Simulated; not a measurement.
# Layer-resolved density of states of Sc/Pd(100)

The density of states of Sc/Pd(100), projected onto the atoms of each layer (PBE, 6 × 6 k-points in the plane). Symbols along the top name the layers, the dashed line is the Fermi level. The brightest or darkest 1 % of values share one colour.

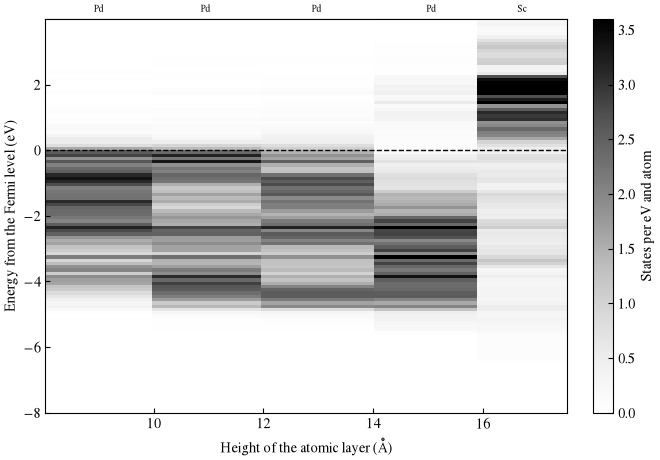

Within 1 eV of the Fermi level the Pd layer at 9.0 Å has the most states, 1.54 per eV and atom, and the Pd layer at 15.1 Å the fewest, 0.37. There is one Sc atom to 15.1 Å² of surface. Sc sits on the upper face alone, in hollows; whether it would rather sit elsewhere isn't told here. The lower face is bare.

Unless a measurement is named, the values are calculated.

Cost of the run (relaxation of atoms and DOS, PBE, ScPd8, 18 atoms, k-mesh 6×6×1, cutoff 420 eV): 7.3 min of wall time on 4 threads of Arm Neoverse V1, shared host.
